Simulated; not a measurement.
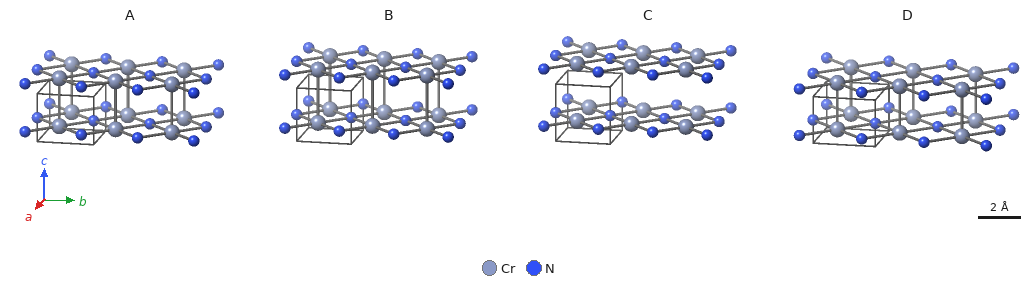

4 geometries from one relaxation of solid CrN (a generated structure, set up in P4/mmm) (coarse preliminary run), in shuffled order. The picture is a ball-and-stick view of the cell of the calculation, repeated 2 × 3 × 2 with one cell outlined, seen slightly off an axis.

Theory: DFT PBE, scalar-relativistic, plane waves, PAW. Set-up: plane-wave cutoff 420 eV; k-point mesh 6 × 6 × 8; occupations gaussian; smearing width 0.1 eV; collinear spin; cell and atoms relaxed; force threshold 0.04 eV/Å; at most 70 steps.

Question: Order the frames from highest to lowest energy.

Answer: D, A, B, C. They are steps 0, 2, 5, 14, at +888 meV per atom, +262 meV per atom, +39.1 meV per atom relative to the last. The atoms keep their places relative to the cell (all moves are under 0.005 Å). The volume changes by −6.2 %, with a = b 3.065 → 2.678 Å (−12.6 %), c 2.308 → 2.837 Å (+22.9 %). Some distances before and after: Cr–Cr 2.308 → 2.837 Å, Cr–Cr 3.065 → 2.678 Å, Cr–N 2.168 → 1.893 Å. The space group stays P4/mmm (No. 123). The energy falls by 888 meV per atom in 11 accepted moves (14 points after the start). All forces vanish by symmetry, so only the cell relaxes. Pressure: −28.82 GPa at the start and 0.04 GPa at the end. The SCF was repeated 3 times at an unchanged geometry on a basis and grid sized afresh for the cell, which shifted the energy by 21.2 meV per atom at most. The program noted that the starting moments weren't kept. The run may lie on a higher electronic state than the lowest, so the end point isn't shown to be the ground-state structure.

The PBE cell relaxation behind this (2 atoms in its input) took 80 s of wall time on one thread of AMD EPYC 7R43 (Zen 3), with a peak memory of 0.36 GiB. Launch command: `dft run input.yaml --threads 1 --pin off --max-ram 2560MiB --backend cpu --events-out ev --progress --plain --runs-dir out`. The host was shared with other jobs. The program was a development build.
